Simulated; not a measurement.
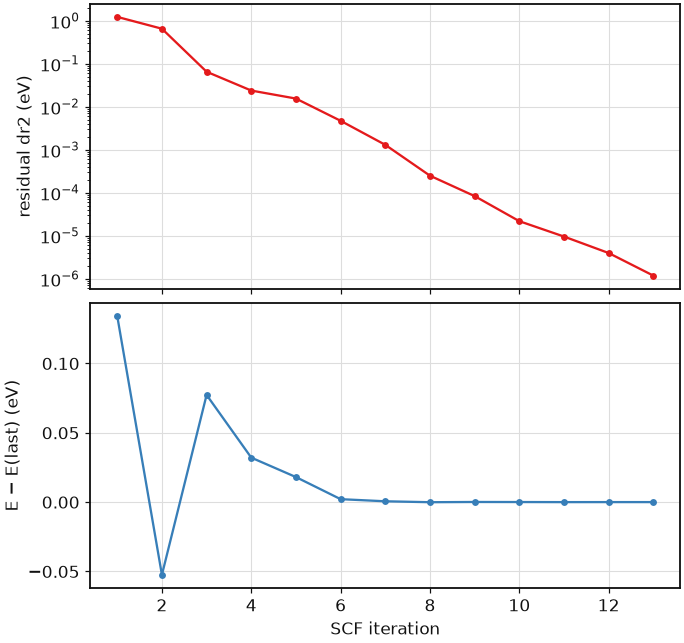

The plot shows the SCF iterations of a calculation: density residual dr2, Harris–Foulkes energy less its last value. dr2 is the charge part; the magnetisation has a residual of its own.

NbTe (2 atoms in the cell), run with an electronic-structure code.

```
crystal:
  lattice:
    - [0.0, 3.182500669, 3.182500669]
    - [3.182500669, 0.0, 3.182500669]
    - [3.182500669, 3.182500669, 0.0]
  atoms:
    - { symbol: Nb, position: [0.0, 0.0, 0.0], spin: 2.0 }
    - { symbol: Te, position: [0.25, 0.25, 0.25] }
  symmetry: { detect: false }
basis:
  ecutwfc: 500
  ecutrho_ratio: 4
kpoints:
  mp_grid: { grid: [10, 10, 10], shift: [0.5, 0.5, 0.5] }
hamiltonian:
  xc: r2scan
scf:
  occupations: { method: gaussian, width: 0.05 }
output:
  forces: true
  stress: true
  write_density: true
  write_potential: true
  elf: true
  volumetric_format: npy
magnetization:
  spin_polarized: true
```

Run as:
```bash
dft run input.yaml --threads 2 --pin off --max-ram 2662MiB --backend cpu --events-out ev --progress --plain --runs-dir out
```

Was self-consistency reached?

It was still iterating, at step 13, when the time limit ended it. The residual is still falling at the last step (down to 1.2 × 10⁻⁶).

Read the residual at the first and at the last step drawn.

It starts near 1 and ends near 10⁻⁶ eV.

The run behind this (2 atoms in its input) was stopped at its time limit after 2.6 min of wall time on 2 threads of Arm Neoverse V2, with a peak memory of 1.7 GiB. The host was shared, and the program was a development build.
